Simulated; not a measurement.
## Run report: Al2H4Cl2O, geometry relaxation (part 1 of 2)

System: Al2H4Cl2O.
Method: RKS B3LYP-D4/def2-SVP.

The input holds or restrains some coordinates. It belongs to a series of runs on one base structure; here: pulled along the bonds that form and break, towards end B. Figures and captions count atoms from 1; the log counts them from 0 in places.

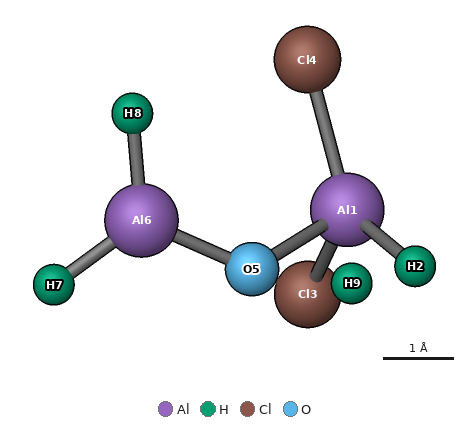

*The structure as given in the input (ball-and-stick view, seen at a tilt; atoms are numbered from 1 in the order of the input). Sticks mark near contacts.*

Bond lengths as drawn: Al–Cl 2.23 Å, Al–H 1.56 to 1.91 Å and Al–O 1.78 to 2.08 Å.

Results in brief

```csv
quantity,value
outcome,converged under the restraints of the input
total energy,−40345.8728 eV
mean-field energy,−40345.4987 eV
"largest force (length of the vector) at the end, held atoms and coordinates included",1.763 eV/Å
hardware,"2 threads of Intel Xeon (Granite Rapids), 32 GiB of memory available, shared host"
wall time,29 s (CPU time 56 s)
peak memory,0.28 GiB
```

Input
```yaml
crystal:
  periodic: [false, false, false]
  atoms:
    - { symbol: Al, position_ang: [0.0, 0.0, 0.0] }
    - { symbol: H, position_ang: [0.0, 0.0, 1.91] }
    - { symbol: Cl, position_ang: [1.9312, 0.0, -1.115] }
    - { symbol: Cl, position_ang: [-1.9312, 0.0, -1.115] }
    - { symbol: O, position_ang: [0.0869, -1.972, 0.6559] }
    - { symbol: Al, position_ang: [-0.7289, -3.3458, -0.1287] }
    - { symbol: H, position_ang: [0.021, -4.7026, -0.3023] }
    - { symbol: H, position_ang: [-2.1939, -3.1929, -0.6426] }
    - { symbol: H, position_ang: [0.0439, -0.9965, 1.8084] }
basis:
  gaussian: { orbitals: def2-SVP }
hamiltonian:
  xc: b3lyp
  dispersion: d4
relax:
  f_tol: 0.15
  max_steps: 25
  restrain:
    - { distance: [0, 4], at: 1.78, k: 30.0 }
    - { distance: [8, 1], at: 0.66, k: 30.0 }
    - { distance: [0, 1], at: 2.76, k: 30.0 }
    - { distance: [8, 4], at: 2.21, k: 30.0 }
```

Launch command:
```bash
dft run input.yaml --threads 2 --pin off --max-ram 3072MiB --backend cpu --events-out ev --progress --plain --runs-dir out
```

What the program printed
```
The last accepted step is kept in [file] (removed where the run ends without a failure and the disk answers)
Engine: dft, x86_64-unknown-linux-gnu
Functional definition: B3LYP
  parameter a0 = 0.2
  parameter ax = 0.72
  parameter ac = 0.81
  exchange = (1 - a0 - ax)*slater_x + ax*b88_x + a0*exact_x
  correlation = (1 - ac)*vwn_rpa_c + ac*lyp_c
1047 factors; integrals over basis functions are off by at most 4.9e-4 eV
mean field evaluation 1: about -40335.4291 eV, gradient 6.1e1 eV
mean field evaluation 2: about -40240.3029 eV, gradient 1.7e2 eV
mean field evaluation 4: about -40342.6374 eV, gradient 1.2e1 eV
mean field evaluation 8: about -40343.0592 eV, gradient 9.2e-2 eV
mean field evaluation 16: about -40343.0593 eV, gradient 3.1e-5 eV
mean field -40343.05925651 eV, -1482.5800821691 hartree, gradient 3.1e-5 eV, S^2 0.000000; 0 other end points of the search recorded, 0 dependent functions left out
the calculation of the forces begins
reference -40343.05955305 eV, -1482.5800930666 hartree; 36, 36 occupied and 70, 70 virtual orbitals, 1047 factors
relax step   1: F+E_penalty+E_count = -40343.48427505 eV  Δ(F+E_penalty+E_count) = +0.000e0 eV  max|allowed force component| = 4.035e0 eV/Å  E_restraint = 21.28755059 eV  max|allowed force component, restraints' pulls added| = 2.418e1 eV/Å  Δτ_max = 0.0000 Å  (26 SCF iters, accepted)
  distance Al 0 - O 4 = 2.0800 Å
  distance H 8 - H 1 = 1.0026 Å
  distance Al 0 - H 1 = 1.9100 Å
  distance H 8 - O 4 = 1.5105 Å
these checks for a lower state are left out or cut short: starts, cluster_reference, orbital_swaps, neighbouring_geometries, increment
1047 factors; integrals over basis functions are off by at most 4.8e-4 eV
mean field -40343.72845345 eV, -1482.6046747030 hartree, gradient 1.2e-5 eV, S^2 0.000000; 0 other end points of the search recorded, 0 dependent functions left out
[... from here on the field's lines of each further geometry are left out, up to the last ...]
relax step   2: F+E_penalty+E_count = -40344.13285714 eV  Δ(F+E_penalty+E_count) = -6.486e-1 eV  max|allowed force component| = 4.682e0 eV/Å  E_restraint = 7.66979140 eV  max|allowed force component, restraints' pulls added| = 1.387e1 eV/Å  Δτ_max = 0.1949 Å  (34 SCF iters, accepted)
relax step   3: F+E_penalty+E_count = -40344.84316875 eV  Δ(F+E_penalty+E_count) = -7.103e-1 eV  max|allowed force component| = 3.781e0 eV/Å  E_restraint = 1.19233756 eV  max|allowed force component, restraints' pulls added| = 6.997e0 eV/Å  Δτ_max = 0.1949 Å  (31 SCF iters, accepted)
relax step   4: F+E_penalty+E_count = -40345.38567695 eV  Δ(F+E_penalty+E_count) = -5.425e-1 eV  max|allowed force component| = 2.452e0 eV/Å  E_restraint = 0.06811110 eV  max|allowed force component, restraints' pulls added| = 1.172e0 eV/Å  Δτ_max = 0.1929 Å  (28 SCF iters, accepted)
relax step   5: F+E_penalty+E_count = -40345.61158684 eV  Δ(F+E_penalty+E_count) = -2.259e-1 eV  max|allowed force component| = 1.608e0 eV/Å  E_restraint = 0.09150105 eV  max|allowed force component, restraints' pulls added| = 5.538e-1 eV/Å  Δτ_max = 0.1973 Å  (27 SCF iters, accepted)
relax step   6: F+E_penalty+E_count = -40345.72449885 eV  Δ(F+E_penalty+E_count) = -1.129e-1 eV  max|allowed force component| = 1.411e0 eV/Å  E_restraint = 0.09741213 eV  max|allowed force component, restraints' pulls added| = 3.315e-1 eV/Å  Δτ_max = 0.1998 Å  (27 SCF iters, accepted)
relax step   7: F+E_penalty+E_count = -40345.79508279 eV  Δ(F+E_penalty+E_count) = -7.058e-2 eV  max|allowed force component| = 1.416e0 eV/Å  E_restraint = 0.09192888 eV  max|allowed force component, restraints' pulls added| = 2.837e-1 eV/Å  Δτ_max = 0.2000 Å  (27 SCF iters, accepted)
relax step   8: F+E_penalty+E_count = -40345.81702700 eV  Δ(F+E_penalty+E_count) = -2.194e-2 eV  max|allowed force component| = 1.470e0 eV/Å  E_restraint = 0.08504527 eV  max|allowed force component, restraints' pulls added| = 9.158e-2 eV/Å  Δτ_max = 0.2000 Å  (26 SCF iters, accepted)
relax step   9: F+E_penalty+E_count = -40345.82713836 eV  Δ(F+E_penalty+E_count) = -1.011e-2 eV  max|allowed force component| = 1.293e0 eV/Å  E_restraint = 0.09661569 eV  max|allowed force component, restraints' pulls added| = 5.353e-1 eV/Å  Δτ_max = 0.1546 Å  (26 SCF iters, rejected (line search))
relax step  10: F+E_penalty+E_count = -40345.82328921 eV  Δ(F+E_penalty+E_count) = -6.262e-3 eV  max|allowed force component| = 1.376e0 eV/Å  E_restraint = 0.08522137 eV  max|allowed force component, restraints' pulls added| = 1.710e-1 eV/Å  Δτ_max = 0.0756 Å  (23 SCF iters, accepted)
relax step  11: F+E_penalty+E_count = -40345.83193682 eV  Δ(F+E_penalty+E_count) = -8.648e-3 eV  max|allowed force component| = 1.444e0 eV/Å  E_restraint = 0.08426259 eV  max|allowed force component, restraints' pulls added| = 5.716e-2 eV/Å  Δτ_max = 0.1000 Å  (23 SCF iters, accepted)
relax step  12: F+E_penalty+E_count = -40345.83980664 eV  Δ(F+E_penalty+E_count) = -7.870e-3 eV  max|allowed force component| = 1.475e0 eV/Å  E_restraint = 0.08495746 eV  max|allowed force component, restraints' pulls added| = 1.426e-1 eV/Å  Δτ_max = 0.1463 Å  (26 SCF iters, accepted)
relax step  13: F+E_penalty+E_count = -40345.83287661 eV  Δ(F+E_penalty+E_count) = +6.930e-3 eV  max|allowed force component| = 1.421e0 eV/Å  E_restraint = 0.08416560 eV  max|allowed force component, restraints' pulls added| = 3.232e-1 eV/Å  Δτ_max = 0.1913 Å  (26 SCF iters, rejected (line search))
relax step  14: F+E_penalty+E_count = -40345.84351290 eV  Δ(F+E_penalty+E_count) = -3.706e-3 eV  max|allowed force component| = 1.469e0 eV/Å  E_restraint = 0.08369648 eV  max|allowed force component, restraints' pulls added| = 1.651e-1 eV/Å  Δτ_max = 0.0933 Å  (23 SCF iters, accepted)
relax step  15: F+E_penalty+E_count = -40345.84738936 eV  Δ(F+E_penalty+E_count) = -3.876e-3 eV  max|allowed force component| = 1.441e0 eV/Å  E_restraint = 0.08416269 eV  max|allowed force component, restraints' pulls added| = 1.995e-1 eV/Å  Δτ_max = 0.0964 Å  (23 SCF iters, accepted)
relax step  16: F+E_penalty+E_count = -40345.85217779 eV  Δ(F+E_penalty+E_count) = -4.788e-3 eV  max|allowed force component| = 1.434e0 eV/Å  E_restraint = 0.08524864 eV  max|allowed force component, restraints' pulls added| = 2.132e-1 eV/Å  Δτ_max = 0.1274 Å  (23 SCF iters, accepted)
relax step  17: F+E_penalty+E_count = -40345.85605065 eV  Δ(F+E_penalty+E_count) = -3.873e-3 eV  max|allowed force component| = 1.410e0 eV/Å  E_restraint = 0.08609945 eV  max|allowed force component, restraints' pulls added| = 2.603e-1 eV/Å  Δτ_max = 0.1130 Å  (23 SCF iters, accepted)
relax step  18: F+E_penalty+E_count = -40345.86139444 eV  Δ(F+E_penalty+E_count) = -5.344e-3 eV  max|allowed force component| = 1.417e0 eV/Å  E_restraint = 0.08614285 eV  max|allowed force component, restraints' pulls added| = 1.909e-1 eV/Å  Δτ_max = 0.1189 Å  (23 SCF iters, accepted)
the calculation of the forces begins
reference -40345.49867475 eV, -1482.6697291357 hartree; 36, 36 occupied and 70, 70 virtual orbitals, 1047 factors
relax step  19: F+E_penalty+E_count = -40345.87254865 eV  Δ(F+E_penalty+E_count) = -1.115e-2 eV  max|allowed force component| = 1.420e0 eV/Å  E_restraint = 0.08532449 eV  max|allowed force component, restraints' pulls added| = 1.567e-2 eV/Å  Δτ_max = 0.1494 Å  (27 SCF iters, accepted)
```

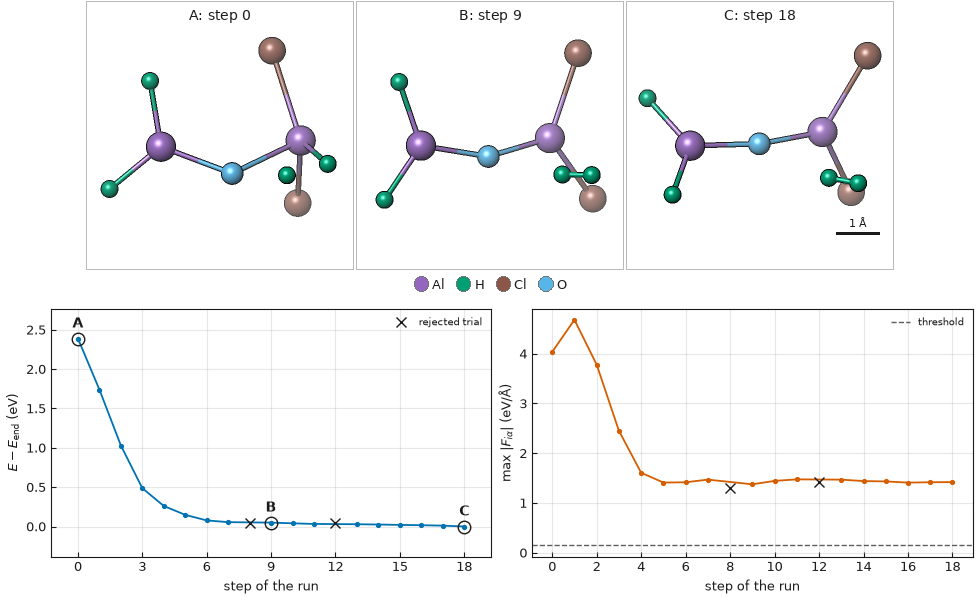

*Frames of the restrained relaxation (ball-and-stick view, seen at a tilt) above the curves, on which the letters mark them (the first geometry is step 0 here and step 1 in the log).*

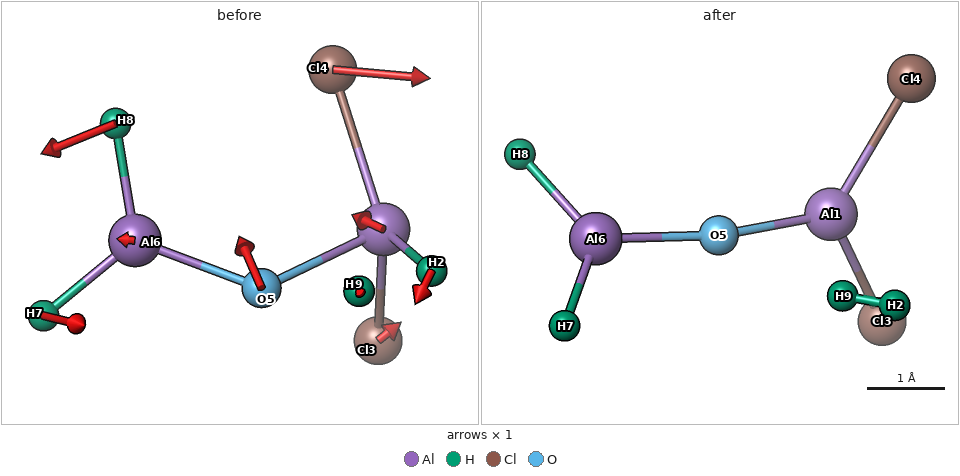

*Before (left) and after (right) the restrained relaxation, at one scale (ball-and-stick view, seen at a tilt). The red arrows give the displacements, at true length.*

The atom that moves furthest after the best rigid fit is Cl4 (1.32 Å). Largest moves by element: Cl 1.32 Å, H 1.24 Å, O 0.95 Å, Al 0.60 Å. Among the contacts that change: Al1–H2 1.910 → 2.756 Å, Al1–O5 2.080 → 1.737 Å, H2–H9 1.003 → 0.721 Å, Al1–Cl3 2.230 → 2.090 Å. New bonds form: H2–H9 (1.00 → 0.72 Å). Among the angles that change: Al1–O5–Al6 125.0° → 166.0°, Cl3–Al1–O5 97.0° → 119.9°, Cl4–Al1–O5 101.2° → 120.6°. Over 18 geometry steps the energy falls by 2.388 eV. Largest force component: 4 eV/Å at the start, 1.4 eV/Å at the end. The line search rejected the trial steps at points 8, 12 (counted from 0) and went back. (Atoms are counted from 1 in the order of the input.)

```
  distance Al 0 - O 4 = 1.7367 Å
  distance H 8 - H 1 = 0.7209 Å
  distance Al 0 - H 1 = 2.7564 Å
  distance H 8 - O 4 = 2.2195 Å
1047 factors; integrals over basis functions are off by at most 3.2e-4 eV
mean field -40345.49837651 eV, -1482.6697181756 hartree, gradient 1.1e-5 eV, S^2 0.000000; 1 other end points of the search recorded, 0 dependent functions left out
the calculation of the forces begins
reference -40345.49867475 eV, -1482.6697291357 hartree; 36, 36 occupied and 70, 70 virtual orbitals, 1047 factors
Total energy: -40345.87284689 eV, -1482.6834797084 hartree
Atom 0 at    -0.101132    -0.265842    -0.551254 Å, force    -0.220711    -1.260720     0.409702 eV/Å
Atom 1 at     0.311826    -0.362230     2.172331 Å, force     0.403549     1.420238     0.964341 eV/Å
Atom 2 at     1.802421     0.321506    -1.182162 Å, force     0.004009     0.005930    -0.008492 eV/Å
Atom 3 at    -1.649988     1.136472    -0.520698 Å, force    -0.001136     0.006927     0.004193 eV/Å
Atom 4 at    -0.404981    -1.928103    -0.150298 Å, force     0.158194     1.102538    -0.530483 eV/Å
Atom 5 at    -0.832773    -3.582211    -0.151254 Å, force    -0.006538     0.006825    -0.010046 eV/Å
Atom 6 at    -0.206414    -4.510703     0.962492 Å, force    -0.009389     0.015672     0.006662 eV/Å
Atom 7 at    -1.837741    -4.095914    -1.258167 Å, force     0.014337    -0.004003    -0.005037 eV/Å
Atom 8 at     0.147782    -0.922775     1.749709 Å, force    -0.342315    -1.293409    -0.830840 eV/Å
Dipole moment:    -0.038767    -0.213917     0.102368 e Å
```

Trajectory as extended XYZ (Å, eV, eV/Å), 19 frames, from step=1 to step=19
```
9
Properties=species:S:1:pos:R:3:forces:R:3 step=1 energy=-40343.48428
Al    0.0000    0.0000    0.0000    0.3313  -4.0355  -0.4770
H     0.0000    0.0000    1.9100    0.0564  -0.3299  -0.2783
Cl    1.9312    0.0000   -1.1150   -1.4309   0.6711   0.8921
Cl   -1.9312    0.0000   -1.1150    1.4077   0.6222   0.9318
O     0.0869   -1.9720    0.6559   -0.7843   2.0287  -0.1981
Al   -0.7289   -3.3458   -0.1287    0.5066   0.9023   0.5780
H     0.0210   -4.7026   -0.3023    0.2638  -0.1939   0.0678
H    -2.1939   -3.1929   -0.6426   -0.2564   0.0449  -0.0217
H     0.0439   -0.9965    1.8084   -0.0943   0.2901  -1.4946
9
Properties=species:S:1:pos:R:3:forces:R:3 step=2 energy=-40344.13286
Al    0.0055   -0.1109   -0.1585    0.2243  -4.6817   0.2178
H     0.0028   -0.0506    2.0982    0.0250  -0.0037  -0.0557
Cl    1.9272    0.0073   -1.1147   -0.7864   0.7845   0.4485
Cl   -1.9259    0.0065   -1.1133    0.8655   0.7357   0.5237
O     0.0889   -1.9629    0.5306   -0.6751   2.0689  -1.1879
Al   -0.7332   -3.3522   -0.1323    0.5037   0.7595   0.2051
H     0.0246   -4.7053   -0.3015    0.2051  -0.2706   0.1208
H    -2.1977   -3.1926   -0.6431   -0.3519  -0.0294  -0.0254
H     0.0368   -0.8490    1.9054   -0.0101   0.6368  -0.2469
```
